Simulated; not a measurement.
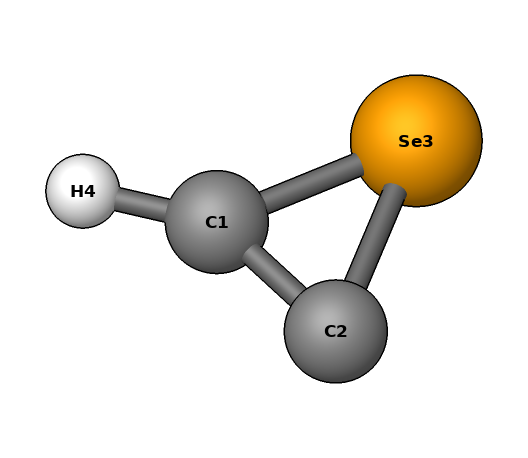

The questions are on Mulliken charges. The species has charge +1 and is a spin singlet. The geometry was computed by an optimisation with PBE-D4/def2-SVP. No frequency run is at hand to confirm it as a minimum. Level of theory: RKS PBE-D4/def2-SVP.

List the Mulliken charges.

```csv
atom,value (e)
C1,0.09
C2,0.08
Se3,0.63
H4,0.20
```

Mulliken values depend strongly on the basis set and can even reverse the polarity of a bond.

The run behind this (4 atoms in its input) took 7 s (wall time) on 2 threads of Arm Neoverse V2. The host was shared, and the program was a development build.
